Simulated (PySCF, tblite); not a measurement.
# C3H4N2S: tautomers, NMR shifts

Wanted: tautomers, NMR shifts for C3H4N2S (`Cc1ncns1`).

Computed with tblite 0.8.0 and PySCF 2.14.0 and routines of our own; the level stands in each step. Atoms count from 0.

5 further runs of the same task are left out: 5 for a faulty analytic Hessian.

## Step 1: The starting structure

10 atoms, charge 0, multiplicity 1; geometry from: start built from the parent or by distance geometry.

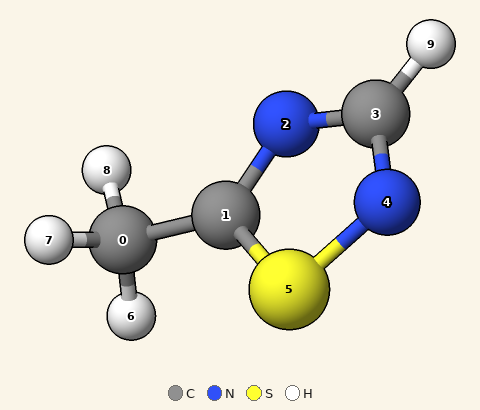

The starting geometry (carbon grey, nitrogen blue, sulfur yellow, hydrogen white).

## Step 2: Relaxing the molecule with GFN2-xTB

The job: settings as JSON, then the geometry in Å.

```
{"job": {"kind": "relax", "xc": "GFN2-xTB", "basis": "xTB"}, "charge": 0, "multiplicity": 1}
C     -1.683000     0.051000    -0.014100
C     -0.224400    -0.168300     0.082500
N      0.691800     0.663100    -0.398100
C      1.946700     0.330800    -0.234200
N      2.064200    -0.842300     0.468600
S      0.624500    -1.431000     0.813700
H     -2.178700    -0.744200    -0.613200
H     -2.139500     0.219200     0.982600
H     -1.859000     1.009000    -0.557800
H      2.775300     0.922100    -0.575100
```

On the command line:

```
OMP_NUM_THREADS=1 python redox_run.py task.json out
```

One launch serves the whole session: the jobs run in the order shown.

The log of the run:

```text
step      E/eV     max force
  0    -477.18285    3.398
  1    -477.46480    1.152
  2    -477.53056    0.747
  3    -477.56025    0.391
  4    -477.57107    0.339
  5    -477.57687    0.246
  6    -477.58039    0.221
  7    -477.58326    0.180
  8    -477.58551    0.197
  9    -477.58715    0.123
 10    -477.58843    0.134
 11    -477.58980    0.141
 12    -477.59110    0.135
 13    -477.59212    0.116
 14    -477.59284    0.086
 15    -477.59343    0.096
 16    -477.59394    0.089
 17    -477.59421    0.045
 18    -477.59429    0.016
 19    -477.59431    0.012
 20    -477.59432    0.011
 21    -477.59433    0.007
```

Along the way:

```csv
step,energy from step 0 (eV),largest force (eV/Å)
0,0.0000,3.3975
1,-0.2820,1.1515
2,-0.3477,0.7469
3,-0.3774,0.3909
4,-0.3882,0.3388
5,-0.3940,0.2462
6,-0.3975,0.2207
7,-0.4004,0.1800
8,-0.4027,0.1968
9,-0.4043,0.1227
10,-0.4056,0.1339
11,-0.4070,0.1412
12,-0.4083,0.1353
13,-0.4093,0.1156
14,-0.4100,0.0856
15,-0.4106,0.0960
16,-0.4111,0.0894
17,-0.4114,0.0447
18,-0.4114,0.0158
19,-0.4115,0.0124
20,-0.4115,0.0110
21,-0.4115,0.0075
```

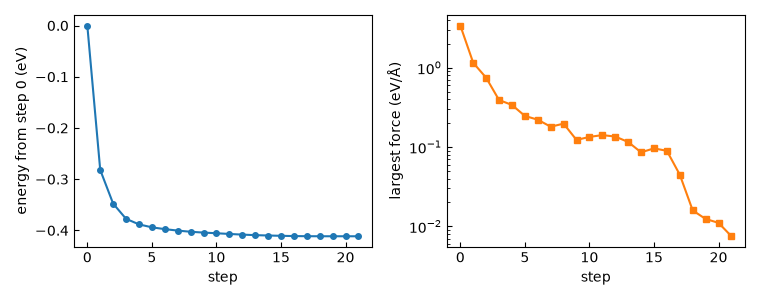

Energy and largest force along the relaxation.

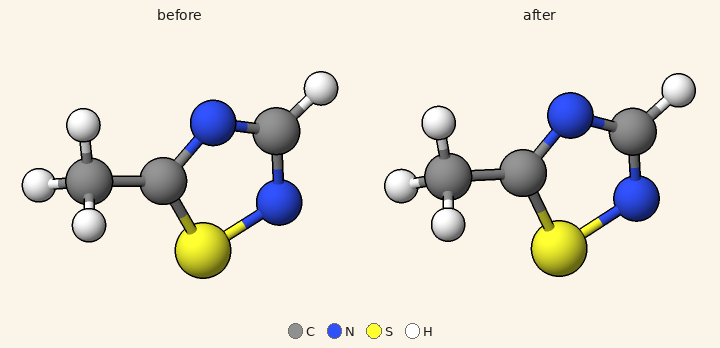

Before and after, at one scale.

Distances of close pairs at the start and the end, largest changes first:

```
 bond  before (Å)  after (Å)  change (Å)
C3–N4       1.373      1.301      -0.072
C1–S5       1.688      1.754      +0.066
N4–S5       1.593      1.631      +0.038
N2–C3       1.308      1.345      +0.036
C1–N2       1.327      1.292      -0.035
C0–H8       1.116      1.087      -0.029
C0–H6       1.112      1.089      -0.023
C0–H7       1.109      1.089      -0.020
```

The end geometry stands in the next job.

## Step 3: Infrared spectrum with GFN2-xTB

The job: settings as JSON, then the geometry in Å.

```
{"job": {"kind": "ir", "xc": "GFN2-xTB", "basis": "xTB"}, "charge": 0, "multiplicity": 1}
C     -1.668134     0.086081    -0.029667
C     -0.201739    -0.072892     0.039924
N      0.671975     0.745154    -0.447655
C      1.914115     0.291971    -0.201519
N      2.055107    -0.827113     0.446750
S      0.586442    -1.432347     0.818589
H     -2.117000    -0.763242    -0.542962
H     -2.090441     0.136541     0.973132
H     -1.905775     1.000276    -0.567273
H      2.773215     0.844879    -0.534374
```

The log of the run:

```text
mode    cm-1     km/mol
  1      53.0      0.40
  2     237.1      0.00
  3     289.4      0.81
  4     496.5      5.56
  5     578.4      6.64
  6     609.2     18.66
  7     632.9      2.15
  8     788.4     22.84
  9     847.1      0.35
 10     882.9     27.47
 11     990.1     15.56
 12    1021.4      9.92
 13    1122.0     66.30
 14    1172.4     52.93
 15    1276.8     35.45
 16    1387.5     13.27
 17    1430.9     62.04
 18    1449.5     13.48
 19    1450.4     13.51
 20    1563.4     89.53
 21    3008.9      7.04
 22    3020.4      4.39
 23    3053.8      3.66
 24    3143.6      7.28
ZPE 182.465  H(298)-E 199.798  G(298)-E 104.968 kJ/mol  S 318.06 J/(mol K)
```

Which atoms move in the most intense modes:

```csv
cm⁻¹,km/mol,atoms
609,18.7,"N2 35 %, C3 22 %, C1 15 %, H9 15 %"
788,22.8,"N4 37 %, S5 28 %, C3 20 %"
883,27.5,"N4 47 %, C3 23 %, N2 16 %"
1122,66.3,"H9 39 %, C1 24 %, H8 15 %"
1172,52.9,"H9 34 %, C1 23 %, N2 18 %"
1277,35.5,"C3 36 %, N2 36 %, N4 15 %"
1431,62.0,"C3 46 %, N4 27 %, C1 11 %"
1563,89.5,"C1 56 %, N2 26 %"
```

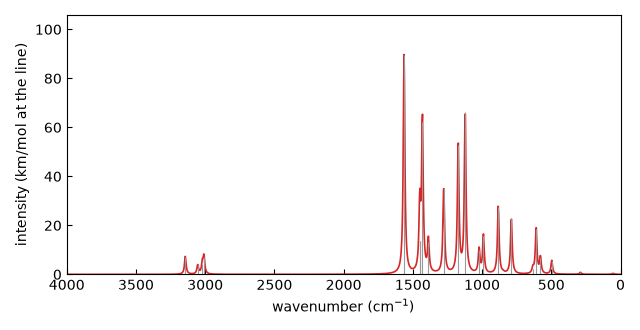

The infrared spectrum from these modes, unscaled. Lines are broadened to a width of 14 cm⁻¹ (Lorentzian).

## Step 4: Optimising the geometry at PBE0-D3(BJ)/def2-SVP

The job, as its differences from that of step 3:

```diff
@@ -1,2 +1,2 @@
-{"job": {"kind": "ir", "xc": "GFN2-xTB", "basis": "xTB"}, "charge": 0, "multiplicity": 1}
+{"job": {"xc": "PBE0", "basis": "def2-SVP", "d3": "d3bj", "grid": 1, "kind": "geom"}, "charge": 0, "multiplicity": 1}
 C     -1.668134     0.086081    -0.029667
```

The log of the run:

```text
step   0  E = -623.72949548  max force = 0.022777
step   1  E = -623.73138555  max force = 0.003338
step   2  E = -623.73141607  max force = 0.000271
step   3  E = -623.73141527  max force = 0.000073
optimisation converged
```

Run time: 15 s. Hardware: 1 thread of Intel Xeon Platinum 8488C, shared host.

Step by step:

```
step  energy from step 0 (eV)  largest force component (eV/Å)
   0                   0.0000                          1.1712
   1                  -0.0514                          0.1716
   2                  -0.0523                          0.0139
   3                  -0.0522                          0.0038
```

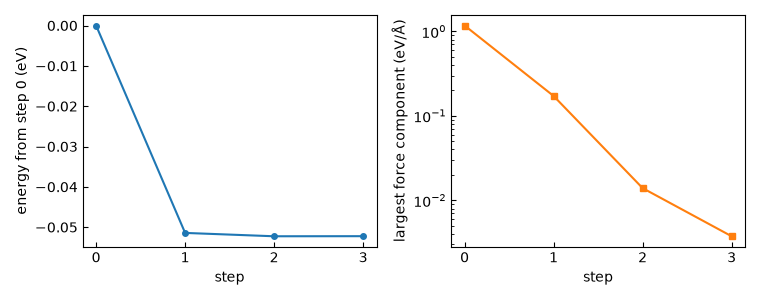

Energy and force, step by step.

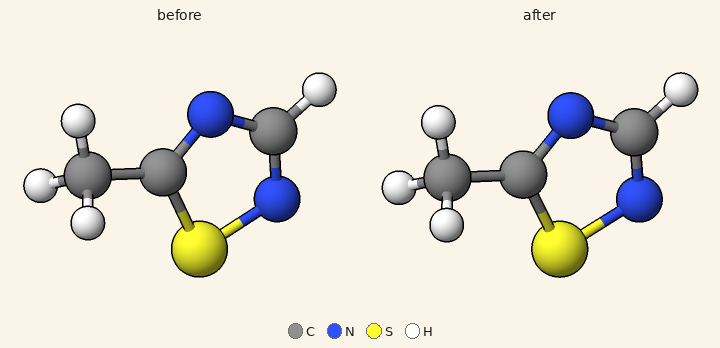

Before and after, at one scale.

Close pairs (by a distance rule), those that changed most:

```
 bond  before (Å)  after (Å)  change (Å)
N4–S5       1.631      1.660      +0.028
C1–S5       1.754      1.734      -0.020
C3–H9       1.075      1.094      +0.019
N2–C3       1.345      1.361      +0.016
C1–N2       1.292      1.305      +0.013
C0–H7       1.089      1.101      +0.011
C0–H6       1.089      1.100      +0.011
C0–C1       1.477      1.487      +0.011
```

Final coordinates:

```csv
atom,x (Å),y (Å),z (Å)
C0,-1.67977,0.07134,-0.02163
C1,-0.20271,-0.08947,0.04787
N2,0.66240,0.75782,-0.43860
C3,1.92218,0.30121,-0.19911
N4,2.10023,-0.82916,0.43236
S5,0.59766,-1.43509,0.79217
H6,-2.15073,-0.77670,-0.54117
H7,-2.12189,0.13453,0.98431
H8,-1.90596,0.99544,-0.56802
H9,2.78881,0.87751,-0.53468
```

```
                         at the end point                value
  point group (found at 0.08 Å tolerance)                   Cs
rotational constants (GHz, main isotopes)  5.719, 3.284, 2.114
                        dipole moment (D)                 2.34
```

## Step 5: Optimising the geometry at PBE0-D3(BJ)/def2-SVP

The job: settings as JSON, then the geometry in Å.

```
{"job": {"xc": "PBE0", "basis": "def2-SVP", "d3": "d3bj", "grid": 1, "kind": "geom"}, "charge": 0, "multiplicity": 1}
C     -1.679685     0.073256    -0.017966
C     -0.202713    -0.091314     0.044586
N      0.662464     0.759395    -0.435828
C      1.922265     0.304985    -0.192358
N      2.100250    -0.827313     0.435736
S      0.597542    -1.438712     0.785598
H     -2.173712    -0.840827    -0.407532
H     -2.095914     0.281807     0.990858
H     -1.908511     0.927478    -0.681503
H      2.788987     0.883982    -0.523065
```

The log of the run:

```text
step   0  E = -623.73125403  max force = 0.005949
step   1  E = -623.72868090  max force = 0.027300
step   2  E = -623.73080567  max force = 0.012466
step   3  E = -623.73138967  max force = 0.001569
step   4  E = -623.73140156  max force = 0.000884
step   5  E = -623.73140529  max force = 0.000300
optimisation converged
```

It took 23 s on 1 thread of Intel Xeon Platinum 8488C, shared host; peak memory 0.57 GiB.

Relaxation path: (the energy doesn't fall at every step)

```csv
step,energy from step 0 (eV),largest force component (eV/Å)
0,0.0000,0.3059
1,0.0700,1.4038
2,0.0122,0.6410
3,-0.0037,0.0807
4,-0.0040,0.0455
5,-0.0041,0.0154
```

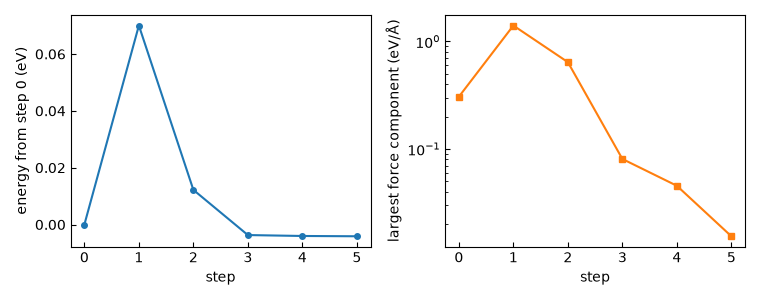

Energy and force, step by step.

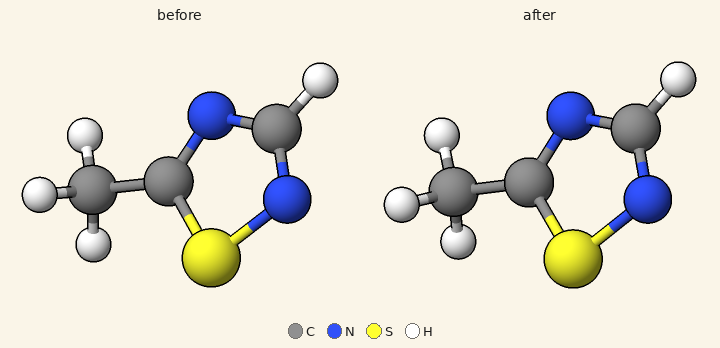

The geometry before (left) and after (right).

Close pairs (by a distance rule), those that changed most:

| bond | before (Å) | after (Å) | change (Å) |
| --- | --- | --- | --- |
| C0–H7 | 1.111 | 1.100 | -0.011 |
| C0–H6 | 1.110 | 1.100 | -0.010 |
| C0–H8 | 1.106 | 1.097 | -0.009 |
| C1–S5 | 1.733 | 1.734 | +0.000 |
| N4–S5 | 1.660 | 1.660 | +0.000 |
| C1–N2 | 1.305 | 1.305 | -0.000 |
| C3–N4 | 1.307 | 1.307 | -0.000 |
| C3–H9 | 1.094 | 1.094 | +0.000 |

The next job starts from the end point, and lists it.

```csv
at the end point,value
point group (found at 0.08 Å tolerance),C1
"rotational constants (GHz, main isotopes)","5.720, 3.284, 2.114"
dipole moment (D),2.34
```

## Step 6: Single point (C₃H₄N₂S): wB97X-D3(BJ)/def2-TZVP

Geometry: PBE0-D3(BJ)/def2-SVP.

The job: settings as JSON, then the geometry in Å.

```
{"job": {"kind": "sp", "xc": "wB97X", "basis": "def2-TZVP", "d3": "d3bj", "grid": 2}, "charge": 0, "multiplicity": 1}
C     -1.680291     0.053207    -0.030121
C     -0.201938    -0.092661     0.044777
N      0.656444     0.779732    -0.407914
C      1.919825     0.333305    -0.168185
N      2.107221    -0.812863     0.431216
S      0.609341    -1.448580     0.758124
H     -2.144382    -0.806925    -0.534460
H     -2.122796     0.130511     0.974342
H     -1.914218     0.966562    -0.590528
H      2.781805     0.930355    -0.478699
```

The log of the run:

```text
coarse grid: 9488 points
cycle   1  E = -624.5610423640  dE =  1.276e+00  |g| = 4.894e-01  |ddm| = 2.620e+00
cycle   2  E = -624.5705165847  dE = -9.474e-03  |g| = 5.241e-01  |ddm| = 5.931e-01
cycle   3  E = -624.6236105904  dE = -5.309e-02  |g| = 6.615e-02  |ddm| = 2.840e-01
cycle   4  E = -624.6245577920  dE = -9.472e-04  |g| = 4.106e-02  |ddm| = 8.669e-02
cycle   5  E = -624.6249823708  dE = -4.246e-04  |g| = 1.141e-02  |ddm| = 3.832e-02
cycle   6  E = -624.6250214582  dE = -3.909e-05  |g| = 4.781e-03  |ddm| = 1.474e-02
cycle   7  E = -624.6250300533  dE = -8.595e-06  |g| = 1.918e-03  |ddm| = 6.717e-03
final grid: 88848 points
cycle   8  E = -624.6125723272  dE = -3.898e-05  |g| = 2.802e-03  |ddm| = 3.577e-02
cycle   9  E = -624.6125733291  dE = -1.002e-06  |g| = 2.214e-03  |ddm| = 3.851e-03
cycle  10  E = -624.6125743759  dE = -1.047e-06  |g| = 3.915e-04  |ddm| = 1.414e-03
cycle  11  E = -624.6125744292  dE = -5.330e-08  |g| = 2.356e-04  |ddm| = 5.177e-04
cycle  12  E = -624.6125744451  dE = -1.588e-08  |g| = 5.537e-05  |ddm| = 2.108e-04
cycle  13  E = -624.6125744478  dE = -2.671e-09  |g| = 3.580e-05  |ddm| = 1.200e-04
converged SCF energy = -624.6125744478
```

It took 12 s on 1 thread of Intel Xeon Platinum 8488C, shared host; peak memory 0.74 GiB.

## Step 7: Single point (C₃H₄N₂S): wB97X-D3(BJ)/def2-TZVP in 1,4-dioxane

Geometry: PBE0-D3(BJ)/def2-SVP.

The job, as its differences from that of step 6:

```diff
@@ -1,2 +1,2 @@
-{"job": {"kind": "sp", "xc": "wB97X", "basis": "def2-TZVP", "d3": "d3bj", "grid": 2}, "charge": 0, "multiplicity": 1}
+{"job": {"kind": "sp", "xc": "wB97X", "basis": "def2-TZVP", "d3": "d3bj", "grid": 2, "solvent": "1,4-dioxane"}, "charge": 0, "multiplicity": 1}
 C     -1.680291     0.053207    -0.030121
```

The log of the run:

```text
final grid: 88848 points
cycle   1  E = -624.6163054661  dE = -1.934e-04  |g| = 1.475e-02  |ddm| = 6.439e-02
cycle   2  E = -624.6163038148  dE =  1.651e-06  |g| = 1.645e-02  |ddm| = 2.499e-02
cycle   3  E = -624.6163622106  dE = -5.840e-05  |g| = 1.630e-03  |ddm| = 9.520e-03
cycle   4  E = -624.6163634482  dE = -1.238e-06  |g| = 8.656e-04  |ddm| = 4.614e-03
cycle   5  E = -624.6163637379  dE = -2.897e-07  |g| = 4.222e-04  |ddm| = 1.952e-03
cycle   6  E = -624.6163638010  dE = -6.311e-08  |g| = 1.156e-04  |ddm| = 6.696e-04
cycle   7  E = -624.6163638092  dE = -8.130e-09  |g| = 5.247e-05  |ddm| = 2.589e-04
converged SCF energy = -624.6163638092
```

Wall time 10 s (1 thread of Intel Xeon Platinum 8488C, shared host); peak memory 0.8 GiB.

## Step 8: Single point (C₃H₄N₂S): wB97X-D3(BJ)/def2-TZVP in toluene

Geometry: PBE0-D3(BJ)/def2-SVP.

The job, as its differences from that of step 7:

```diff
@@ -1,2 +1,2 @@
-{"job": {"kind": "sp", "xc": "wB97X", "basis": "def2-TZVP", "d3": "d3bj", "grid": 2, "solvent": "1,4-dioxane"}, "charge": 0, "multiplicity": 1}
+{"job": {"kind": "sp", "xc": "wB97X", "basis": "def2-TZVP", "d3": "d3bj", "grid": 2, "solvent": "toluene"}, "charge": 0, "multiplicity": 1}
 C     -1.680291     0.053207    -0.030121
```

The log of the run:

```text
final grid: 88848 points
cycle   1  E = -624.6165785995  dE = -2.228e-04  |g| = 1.571e-02  |ddm| = 6.883e-02
cycle   2  E = -624.6165778377  dE =  7.619e-07  |g| = 1.741e-02  |ddm| = 2.686e-02
cycle   3  E = -624.6166432813  dE = -6.544e-05  |g| = 1.762e-03  |ddm| = 1.010e-02
cycle   4  E = -624.6166447457  dE = -1.464e-06  |g| = 9.263e-04  |ddm| = 5.058e-03
cycle   5  E = -624.6166450786  dE = -3.328e-07  |g| = 4.505e-04  |ddm| = 2.099e-03
cycle   6  E = -624.6166451504  dE = -7.185e-08  |g| = 1.237e-04  |ddm| = 7.129e-04
cycle   7  E = -624.6166451598  dE = -9.348e-09  |g| = 5.605e-05  |ddm| = 2.779e-04
converged SCF energy = -624.6166451598
```

Run time: 10 s. Hardware: 1 thread of Intel Xeon Platinum 8488C, shared host; peak memory 0.81 GiB.

[end of part 1 of 4]
